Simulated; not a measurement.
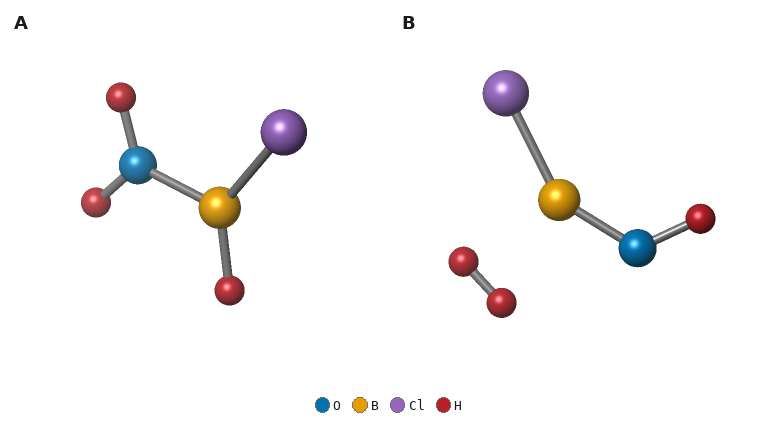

2 stationary structures of one formula. State: charge +1, singlet. Geometries: PBE0-D4/def2-TZVP. Electronic energies: RHF-CCSD(T) (frozen core)/def2-TZVPP, without zero-point energy. No frequency run is at hand to confirm each as a minimum.

### Rank them by energy, lowest first.

A is lowest (Cs); B lies 22.4 kcal/mol above it (Cs).

Give E(B) − E(A) in kcal/mol at these levels too: RHF-CCSD(T) (frozen core)/def2-TZVPP; B3LYP-D4/def2-TZVPP; PBE0-D4/def2-TZVP; PBE0-D4/def2-TZVPP; PBE-D4/def2-TZVPP; ωB97M-V/def2-TZVPP; r2SCAN-D4/def2-TZVPP.

```
                               level  E(B) − E(A) (kcal/mol)
RHF-CCSD(T) (frozen core)/def2-TZVPP                   +22.4
                 B3LYP-D4/def2-TZVPP                   +19.6
                   PBE0-D4/def2-TZVP                   +19.9
                  PBE0-D4/def2-TZVPP                   +20.4
                   PBE-D4/def2-TZVPP                   +17.0
                  ωB97M-V/def2-TZVPP                   +21.2
                r2SCAN-D4/def2-TZVPP                   +18.5
```

Time and hardware: 14 timed runs behind this (inputs of 6 atoms) took 0.9 to 49 s of wall time each (median 2 s), on 2 threads of Arm Neoverse V2. For example: PBE-D4/def2-TZVPP (2 runs), 0.9 to 0.95 s each; PBE0-D4/def2-TZVP, 49 s. The times give a sense of scale, and aren't a controlled comparison. The hosts were shared, and the program was a development build.
